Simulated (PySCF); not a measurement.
**What a change does: NMR shielding calculation on C$_{7}$H$_{11}$S**

System: C$_{7}$H$_{11}$S, charge −1.
Method of run A: GIAO PBE0/pcSseg-1 NMR shielding, non-relativistic, gas phase (PySCF 2.14.0).

The geometry comes from this level: GFN2-xTB. Text and figures count atoms from 1; the logs count them from 0 in places.

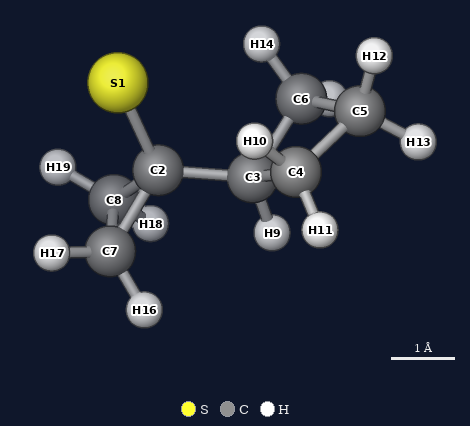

**Figure 1.** The structure as given in the input (ball-and-stick view, seen at a tilt; atoms are numbered from 1 in the order of the input).

Input, run A:
```
{"job": {"kind": "nmr", "xc": "PBE0", "basis": "pcSseg-1"}, "charge": -1, "multiplicity": 1}
S      0.679031     1.776692    -1.236240
C      1.010546     0.391279    -0.173083
C     -0.218640    -0.290094     0.389656
C     -1.306509    -0.690685    -0.623750
C     -2.371794    -0.103848     0.309016
C     -1.256433     0.620911     1.070519
C      2.192524    -0.498738    -0.468383
C      2.226522     0.422190     0.719308
H      0.074034    -1.131113     1.031394
H     -1.188716    -0.097185    -1.529663
H     -1.391320    -1.748949    -0.876727
H     -3.132476     0.524584    -0.155102
H     -2.864720    -0.868285     0.914678
H     -1.122004     1.643105     0.718644
H     -1.301537     0.602621     2.160611
H      2.109712    -1.565586    -0.285169
H      2.813831    -0.247902    -1.316633
H      2.168139    -0.018616     1.709670
H      2.870004     1.288871     0.664118
```

The first line tells a small driver script what to run in PySCF; the rest is the geometry in Å.

Command:
```bash
OMP_NUM_THREADS=1 python <driver script> task.json out
```

Hardware: 1 CPU thread, shared host.

Output (run A):
```
coarse grid: 16048 points
cycle   1  E = -670.8447178411  dE =  1.118e+00  |g| = 5.673e-01  |ddm| = 4.033e+00
cycle   2  E = -670.8241284508  dE =  2.059e-02  |g| = 6.791e-01  |ddm| = 2.560e+00
cycle   3  E = -670.9557576282  dE = -1.316e-01  |g| = 6.685e-02  |ddm| = 1.473e+00
cycle   4  E = -670.9562701106  dE = -5.125e-04  |g| = 4.593e-02  |ddm| = 1.306e-01
cycle   5  E = -670.9567680516  dE = -4.979e-04  |g| = 7.617e-03  |ddm| = 6.536e-02
cycle   6  E = -670.9567798228  dE = -1.177e-05  |g| = 3.146e-03  |ddm| = 1.387e-02
cycle   7  E = -670.9567822822  dE = -2.459e-06  |g| = 5.725e-04  |ddm| = 4.589e-03
final grid: 149296 points
cycle   8  E = -671.0103943112  dE = -5.102e-05  |g| = 1.038e-02  |ddm| = 4.507e-02
cycle   9  E = -671.0103693685  dE =  2.494e-05  |g| = 1.425e-02  |ddm| = 2.982e-02
cycle  10  E = -671.0104218833  dE = -5.251e-05  |g| = 1.291e-03  |ddm| = 2.017e-02
cycle  11  E = -671.0104222867  dE = -4.035e-07  |g| = 3.120e-04  |ddm| = 2.260e-03
cycle  12  E = -671.0104223088  dE = -2.203e-08  |g| = 5.846e-05  |ddm| = 3.683e-04
cycle  13  E = -671.0104223097  dE = -9.643e-10  |g| = 1.753e-05  |ddm| = 1.652e-04
converged SCF energy = -671.0104223097

GIAO shielding tensors (ppm)
atom      isotropic    diamagn.    paramagn.     s11        s22        s33       span
  0 S      650.121    1058.337    -408.215    490.832    524.504    935.028    444.197
  1 C      154.965     240.983     -86.018    131.572    131.663    201.659     70.087
  2 C      136.546     242.174    -105.628    120.041    130.649    158.947     38.906
  3 C      162.431     247.197     -84.765    145.352    158.517    183.426     38.074
  4 C      168.043     252.791     -84.748    157.210    169.168    177.751     20.541
  5 C      162.467     247.936     -85.468    145.398    158.522    183.481     38.083
  6 C      164.560     253.929     -89.369    114.197    178.372    201.112     86.914
  7 C      164.577     254.908     -90.331    114.208    178.391    201.133     86.926
  8 H       30.381      33.100      -2.719     25.455     31.080     34.609      9.154
  9 H       27.647      30.076      -2.429     22.912     29.254     30.776      7.864
 10 H       30.643      31.415      -0.773     26.099     28.332     37.497     11.398
 11 H       30.368      29.911       0.456     26.355     27.281     37.468     11.113
 12 H       30.487      31.152      -0.665     27.357     27.764     36.339      8.983
 13 H       27.646      30.277      -2.631     22.905     29.251     30.780      7.875
 14 H       30.647      31.359      -0.712     26.102     28.339     37.501     11.399
 15 H       31.759      33.020      -1.262     25.352     29.632     40.292     14.940
 16 H       31.654      32.550      -0.896     25.337     29.798     39.828     14.492
 17 H       31.754      33.158      -1.403     25.352     29.624     40.288     14.936
 18 H       31.656      32.742      -1.086     25.331     29.808     39.830     14.500
```

The input of run B differs as follows (lines with − go, lines with + come):
```diff
-"xc": "PBE0"
-"basis": "pcSseg-1"
+"xc": "X3LYP"
+"basis": "def2-SVPD"
+"pop": false
```

Predict how the results change.

The total energies belong to different models, so their difference says nothing on which is more stable or more accurate. The HOMO goes from 0.24 to 0.02 eV. The LUMO goes from 4.88 to 3.68 eV. Of all shieldings, the largest change is that of S1, by +18.7 ppm. The functional changes from PBE0 to X3LYP. The SCF takes 14 iterations against 13. The basis functions go from 198 to 255.

Output (run B):
```
coarse grid: 16048 points
cycle   1  E = -670.8357242294  dE =  1.005e+00  |g| = 5.963e-01  |ddm| = 8.127e+00
cycle   2  E = -670.5984180719  dE =  2.373e-01  |g| = 1.029e+00  |ddm| = 1.580e+01
cycle   3  E = -670.9600457738  dE = -3.616e-01  |g| = 1.527e-01  |ddm| = 1.476e+01
cycle   4  E = -670.9655511186  dE = -5.505e-03  |g| = 6.153e-02  |ddm| = 5.670e-01
cycle   5  E = -670.9664631372  dE = -9.120e-04  |g| = 1.398e-02  |ddm| = 2.306e-01
cycle   6  E = -670.9665045286  dE = -4.139e-05  |g| = 5.942e-03  |ddm| = 7.017e-02
cycle   7  E = -670.9665141690  dE = -9.640e-06  |g| = 6.190e-04  |ddm| = 1.647e-02
final grid: 149296 points
cycle   8  E = -671.0598644621  dE = -7.373e-05  |g| = 6.736e-03  |ddm| = 2.920e-01
cycle   9  E = -671.0598520082  dE =  1.245e-05  |g| = 9.567e-03  |ddm| = 4.249e-02
cycle  10  E = -671.0598765185  dE = -2.451e-05  |g| = 1.006e-03  |ddm| = 2.302e-02
cycle  11  E = -671.0598767715  dE = -2.531e-07  |g| = 2.793e-04  |ddm| = 3.691e-03
cycle  12  E = -671.0598767892  dE = -1.767e-08  |g| = 6.550e-05  |ddm| = 8.873e-04
cycle  13  E = -671.0598767905  dE = -1.301e-09  |g| = 2.125e-05  |ddm| = 3.515e-04
cycle  14  E = -671.0598767906  dE = -1.323e-10  |g| = 3.584e-06  |ddm| = 8.395e-05
converged SCF energy = -671.0598767906

GIAO shielding tensors (ppm)
atom      isotropic    diamagn.    paramagn.     s11        s22        s33       span
  0 S      668.830    1051.644    -382.814    531.585    558.769    916.135    384.551
  1 C      161.826     237.369     -75.543    139.086    139.508    206.884     67.797
  2 C      143.007     242.394     -99.388    128.320    136.799    163.901     35.582
  3 C      169.392     227.579     -58.187    153.810    165.484    188.881     35.071
  4 C      173.866     226.164     -52.298    162.535    174.977    184.087     21.552
  5 C      169.422     225.680     -56.258    153.848    165.479    188.938     35.090
  6 C      168.226     228.171     -59.945    120.796    181.585    202.297     81.501
  7 C      168.245     229.044     -60.799    120.821    181.589    202.325     81.504
  8 H       30.437      37.365      -6.928     25.975     30.885     34.450      8.475
  9 H       27.654      28.378      -0.724     22.980     28.924     31.057      8.077
 10 H       30.770      30.044       0.726     26.321     28.709     37.280     10.960
 11 H       30.457      26.455       4.002     26.674     27.584     37.112     10.439
 12 H       30.542      24.382       6.160     27.684     27.787     36.156      8.471
 13 H       27.652      27.796      -0.143     22.974     28.922     31.062      8.088
 14 H       30.775      29.223       1.551     26.323     28.716     37.284     10.961
 15 H       31.945      33.150      -1.205     25.869     29.792     40.172     14.303
 16 H       31.791      31.162       0.630     25.863     30.378     39.133     13.269
 17 H       31.941      33.217      -1.276     25.870     29.784     40.168     14.299
 18 H       31.792      31.133       0.658     25.856     30.386     39.133     13.277
```

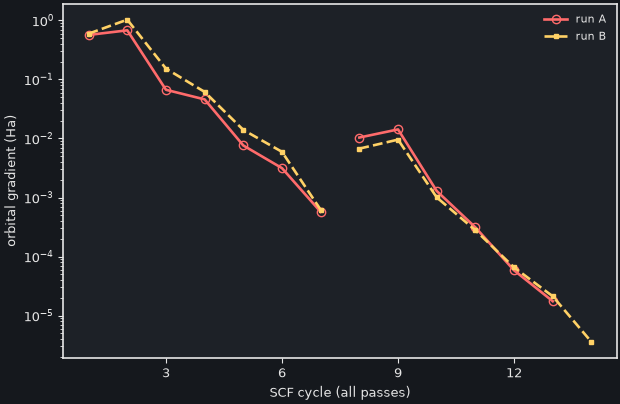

**Figure 2.** Convergence of the two runs: orbital gradient against the SCF cycle. A break in a curve parts two SCF passes (coarse and final grid). Run A takes 13 cycles in all, and run B takes 14.

The two runs side by side:

```csv
quantity,run A,run B
outcome,converged,converged
total energy (hartree),−671.010422,−671.059877
HOMO (eV),0.24,0.02
LUMO (eV),4.88,3.68
shielding of S1 (ppm),650.1,668.8
shielding of C2 (ppm),155.0,161.8
shielding of C3 (ppm),136.5,143.0
shielding of C4 (ppm),162.4,169.4
shielding of C5 (ppm),168.0,173.9
shielding of C6 (ppm),162.5,169.4
shielding of C8 (ppm),164.6,168.2
SCF iterations,13,14
basis functions,198,255
wall time (shared host),40 s,51 s
```

For both runs: The highest filled orbital lies above zero: either the extra electron isn't bound at this level, or the self-interaction error of the functional lifts the level.

Hardware for the timed runs behind this: one thread of Intel Xeon Platinum 8488C. The machines were shared with other jobs.
